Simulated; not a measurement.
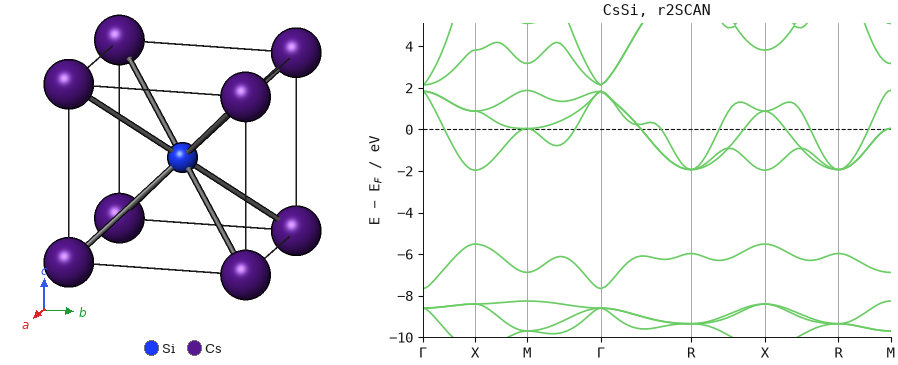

Band structure, beside the structure. Energies are counted from the Fermi level. The path runs straight from each named point to the next.

Input of the run:

```
crystal:
  lattice:
    - [3.984321, 0.0, 0.0]
    - [0.0, 3.984321, 0.0]
    - [0.0, 0.0, 3.984321]
  atoms:
    - { symbol: Si, position: [0.5, 0.5, 0.5] }
    - { symbol: Cs, position: [0.0, 0.0, 0.0] }
  symmetry: { tolerance: 0.0003 }
kpoints:
  mp_grid: { grid: [9, 9, 9], shift: [0, 0, 0] }
  band_path:
    path:
      - [0.0, 0.0, 0.0]
      - [0.0, 0.5, 0.0]
      - [0.5, 0.5, 0.0]
      - [0.0, 0.0, 0.0]
      - [0.5, 0.5, 0.5]
      - [0.0, 0.5, 0.0]
      - [0.5, 0.5, 0.5]
      - [0.5, 0.5, 0.0]
    npoints: 20
magnetization:
  spin_polarized: false
scf:
  occupations: { method: gaussian, width: 0.0266 }
  lower_state_search: "off"
  max_iter: 200
hamiltonian:
  pseudopotentials: { kind: paw }
  xc: r2scan
basis:
  ecutwfc: 500
  fft_grid_basis: typed
output:
  forces: true
  stress: true
  eigenvalues: true
  bader: true
  populations: true
  elf: true
  write_potential: true
  volumetric_format: npy
  dos:
    e_range: [-12, 8]
    de: 0.05
    projected: { site_lists: { Cs: [Cs], Si: [Si] } }
checkpoint:
  read: saved_state
```

Command:
```bash
dft run input.yaml --threads 1 --pin off --max-ram 2560MiB --backend cpu --events-out ev --progress --plain --runs-dir out
```

Q: Does this material conduct, going by its bands?

A: A metal: 3 bands cross the Fermi level along this path.

Q: Which levels at X lie nearest to the Fermi level?

A: At X the nearest levels lie 1.96 eV below and 0.88 eV above the Fermi level.

The structure was built from a prototype or by substitution, so it need not be a known phase.

Run time: the run behind this (2 atoms in its input) needed 19 s on one thread of Arm Neoverse V1. The host was shared, so the time is rough. The program was a development build.
